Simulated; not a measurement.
# Run report: AcSb, single-point calculation

- system: AcSb (2 atoms in the cell)
- method: DFT PBE, scalar-relativistic, plane waves, PAW, no spin polarisation

The structure was built on a prototype by a generator; it need not be a known phase. It belongs to a series of runs on one base structure; here: volume 39.244 Å³/atom. Figures and captions count atoms from 1; the log counts them from 0 in places.

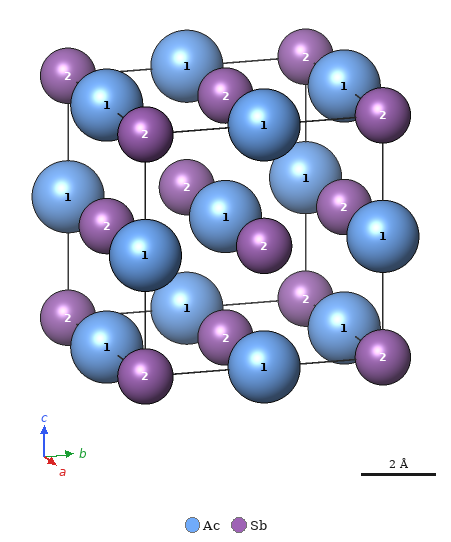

Figure 1. The input geometry (spheres-only view of the cell 4 times as large as that of the calculation, set on its symmetry axes, seen slightly off an axis; atoms are numbered from 1 in the order of the input).

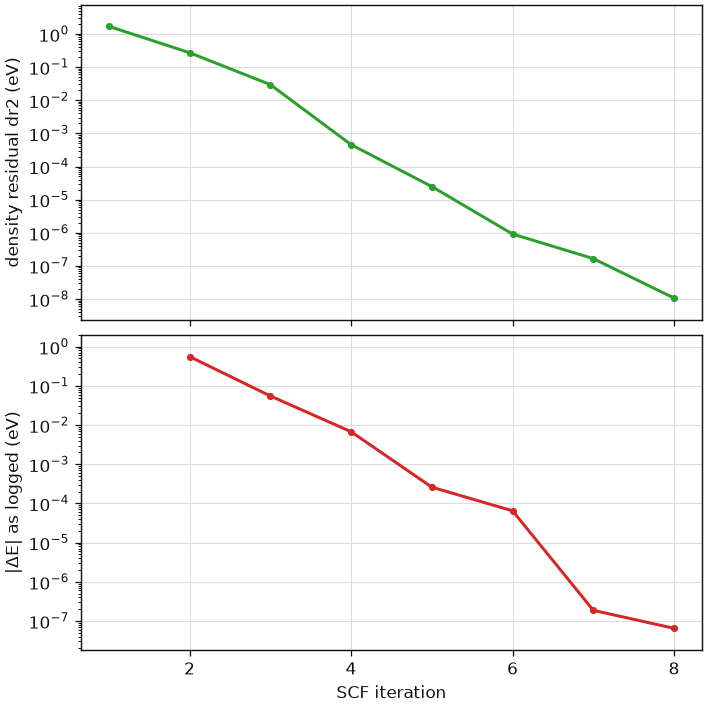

Figure 2. Convergence of the self-consistent field: density residual dr2 and size of the energy change against the SCF iteration. The residual falls at every step.

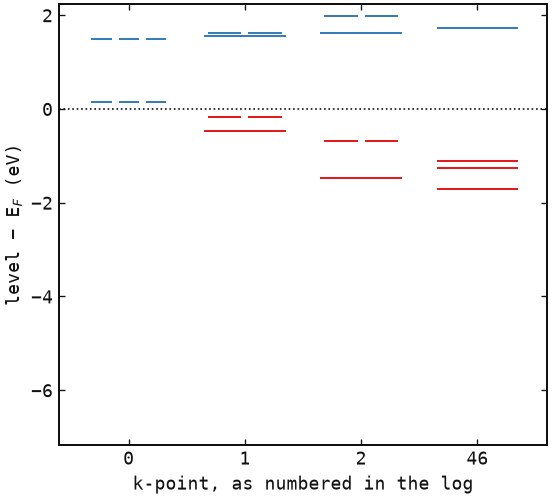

Figure 3. Kohn–Sham levels near the Fermi level (dotted) at the few k-points that the log prints; levels within 0.02 eV of each other stand side by side. The system is metallic on the full mesh.

These pictures come from the run below.

Input:
```yaml
crystal:
  lattice:
    - [0.0, 3.3982561734, 3.3982561734]
    - [3.3982561734, 0.0, 3.3982561734]
    - [3.3982561734, 3.3982561734, 0.0]
  atoms:
    - { symbol: Ac, position: [0.5, 0.5, 0.5] }
    - { symbol: Sb, position: [0.0, 0.0, 0.0] }
basis:
  ecutwfc: 600
  ecutrho_ratio: 5
kpoints:
  mp_grid: { grid: [10, 10, 10] }
hamiltonian:
  xc: pbe
scf:
  occupations: { method: gaussian, width: 0.05 }
output:
  forces: true
  stress: true
  eigenvalues: true
```

Launched with:
```bash
dft run input.yaml --threads 2 --pin off --max-ram 3072MiB --backend cpu --events-out ev --progress --plain --runs-dir out
```

Log:
```
Engine: dft, aarch64-unknown-linux-gnu
Pseudopotentials: kind: paw
Pseudopotential: Ac, paw, valence charge 21, recommended cutoff 590 eV (normal), Ac.paw
Pseudopotential: Sb, paw, valence charge 15, recommended cutoff 420 eV (normal), Sb.paw
Functional definition: PBE
  parameter kappa = 0.804
  parameter beta = 0.06672455060314922
  exchange = pbe_x(kappa = kappa, mu = beta*pi^2/3)
  correlation = pbe_c(beta = beta)
Crystal: 2 atoms, lattice volume = 78.487 Å³
Basis set: ecut = 600 eV, 2685 PW (Γ), exchange–correlation on 90×90×90 points (8 copies of the dense FFT grid, shifted against one another)
Bands: 22, of which v1, the nominal top of the filled ones, is band 18 counted from 1 (17 counted from 0)
Symmetry: 48 space group operations
Space group: Fm-3m (ITA 225), of the structure as read, at distance tolerance 4.3e-5 Å
k-points: 47 of 1000
Non-local potential: Ac, projectors of the file, l = 0: 3, l = 1: 3, l = 2: 3, l = 3: 3
Non-local potential: Sb, projectors of the file, l = 0: 2, l = 1: 2, l = 2: 2, l = 3: 2
PAW form: soft (Blöchl's): semilocal exchange-correlation on the pseudo side does not see the compensation charge
PAW one-centre angular grid: Ac, 590 points (default); XC on 64 Gauss nodes
PAW one-centre angular grid: Sb, 590 points (default); XC on 64 Gauss nodes
Initial density: superposition of atomic densities (chi_scale 0.1, normalization cell, long waves kept (reshape's long-wave potential 0.00 eV rms))
Initial wavefunctions: pseudopotential atomic-orbital guess
Functional: x = pbe(κ = 0.804, μ = 0.2195149727645171), c = pbe(β = 0.06672455060314922)
SCF iter   1: F=—  HF=-22522.135038 eV  |F-HF|=—  |Δ(HF+E_count)|=         —  Δρ=3.62e-2  dr2=1.70e0  ethr=3.10e-3  ⟨swp⟩=10.1  Hψ=6650  notcnv=0
preconditioner: auto → none  [insulator: Δε(μ)=0.066 eV  Ē_g=5.458 eV  σ=0.050 eV  W_gap=0.64  n_scr=14 (ndim 8)  ℏωp=11.9 eV  f_vac=0.000  D(μ)=0.28/eV (n_scr^D=0)  ε∞_Penn≈5.7]
SCF iter   2: F=—  HF=-22521.576104 eV  |F-HF|=—  |Δ(HF+E_count)|=   5.59e-1  Δρ=1.39e-2  dr2=2.72e-1  ethr=3.10e-3  ⟨swp⟩=4.2  Hψ=2650  notcnv=0  defer=1
SCF iter   3: F=—  HF=-22521.520883 eV  |F-HF|=—  |Δ(HF+E_count)|=   5.52e-2  Δρ=6.57e-3  dr2=2.96e-2  ethr=7.55e-4  ⟨swp⟩=3.2  Hψ=1642  notcnv=0
SCF iter   4: F=—  HF=-22521.527641 eV  |F-HF|=—  |Δ(HF+E_count)|=   6.76e-3  Δρ=1.07e-3  dr2=4.57e-4  ethr=8.23e-5  ⟨swp⟩=2.8  Hψ=1997  notcnv=0
SCF iter   5: F=—  HF=-22521.527902 eV  |F-HF|=—  |Δ(HF+E_count)|=   2.60e-4  Δρ=1.58e-4  dr2=2.48e-5  ethr=1.27e-6  ⟨swp⟩=2.3  Hψ=1644  notcnv=0
SCF iter   6: F=—  HF=-22521.527966 eV  |F-HF|=—  |Δ(HF+E_count)|=   6.47e-5  Δρ=4.32e-5  dr2=9.17e-7  ethr=6.90e-8  ⟨swp⟩=2.0  Hψ=1653  notcnv=0
SCF iter   7: F=—  HF=-22521.527966 eV  |F-HF|=—  |Δ(HF+E_count)|=   1.87e-7  Δρ=1.36e-5  dr2=1.66e-7  ethr=2.78e-10  ⟨swp⟩=10.2  Hψ=6569  notcnv=0
SCF iter   8: F=-22521.527966 eV  HF=-22521.527966 eV  |F-HF|=8.45e-9  |Δ(HF+E_count)|=   6.50e-8  Δρ=3.21e-6  dr2=1.07e-8  ethr=2.78e-10  ⟨swp⟩=4.9  Hψ=3321  notcnv=0
SCF 1 converged in 8 iterations: F = -22521.527966 eV  dr2 = 1.07e-8
  greatest PAW one-centre occupation: 0.995 electrons in one spin orbital (limit 2), on the Sb atom at site 1 (counted from 0), in its partial waves of l = 2
SCF converged after 8 iterations
Free energy (F): -22521.527966 eV
Harris-Foulkes:  -22521.527966 eV  (|F-HF|=8.45e-9)
Internal energy: -22521.527682 eV  (E = F + TS)
E sigma→0 (E₀):  -22521.527824 eV
Entropy (-TS):   -0.000284 eV (-0.142 meV/atom)
Fermi energy:    10.217459 eV
--- Per-component energies (eV) ---
  E_band       = -835.949603
  E_kinetic    = 602.850327
  E_local      = -5164.451415  (includes V_loc(G=0)·N_el)
  E_nonlocal   = 993.731498
  E_hartree    = 1992.456543
  E_xc         = -756.308428
  E_vxc        = -318.724489  (∫ρ·V_xc dr)
  E_paw        = -16227.819484  (= ΣΔE_a)
  E_vpaw       = -934.268215  (= ΣTr[D̂ρ^β])
  E_aug_tail   = 0.000638  (compensation charges beyond the density's cutoff)
  E_ewald      = -3961.987361
  E_smearing   = -0.000284  (= −TS)
  E_closure    = -0.000000  (closes the sum)
  Σ components = -22521.527966   (vs F -22521.527966, Δ=0.00e0)
--- Forces (eV/Å), atoms counted from 1 ---
  atom   1  Ac     0.00000000    -0.00000000    -0.00000000
  atom   2  Sb    -0.00000000     0.00000000     0.00000000
  max |Σ_I F_I| component: 1.15e-28 eV/Å
--- Stress (GPa, compression-positive) ---
       -0.111314      -0.000000      -0.000000
       -0.000000      -0.111314      -0.000000
       -0.000000      -0.000000      -0.111314
  P = ⅓ Tr σ = -0.1113 GPa (-1.113 kbar)
--- Band table (eV; the first three rows and the last of 47) ---
  k-point 0: bands = ["-64.1930", "-64.1930", "-64.1930", "-64.1795", "-64.1795", "-24.9423", "-17.3325", "-17.3325", "-17.3094", "-17.3094", "-17.3094", "-4.5684", "-4.5684", "-4.5684", "1.3994", "10.3570", "10.3570", "10.3570", "11.7004", "11.7004", "11.7004", "12.5058"]
  k-point 1: bands = ["-64.1930", "-64.1930", "-64.1930", "-64.1795", "-64.1795", "-24.9415", "-17.3326", "-17.3326", "-17.3094", "-17.3094", "-17.3094", "-4.6067", "-4.5694", "-4.5694", "1.5068", "9.7423", "10.0523", "10.0523", "11.7671", "11.8453", "11.8453", "12.9082"]
  k-point 2: bands = ["-64.1930", "-64.1930", "-64.1930", "-64.1795", "-64.1795", "-24.9396", "-17.3328", "-17.3328", "-17.3093", "-17.3092", "-17.3092", "-4.7031", "-4.5722", "-4.5722", "1.7969", "8.7447", "9.5241", "9.5241", "11.8358", "12.1979", "12.1979", "13.7733"]
  k-point 46: bands = ["-64.1930", "-64.1930", "-64.1930", "-64.1795", "-64.1795", "-24.9325", "-17.3327", "-17.3303", "-17.3092", "-17.3085", "-17.3078", "-4.7730", "-4.7254", "-4.6896", "2.2070", "8.5091", "8.9678", "9.1102", "11.9388", "13.0982", "13.5600", "14.6236"]
```

Results in brief:

```csv
quantity,value
outcome,converged
space group (tolerance 0.01 Å),Fm-3m (225)
electrons treated,36
free energy,−22521.5280 eV
Fermi energy,10.217 eV
gap on the k-point mesh,none (metallic)
pressure,−0.11 GPa
largest force (length of the vector),under 0.001 eV/Å
hardware,"2 threads of Arm Neoverse V1, 24 GiB of memory available, shared host"
wall time,4.5 s (CPU time 8.8 s)
peak memory,0.57 GiB
```

Spin–orbit coupling is left out, which matters for Ac.
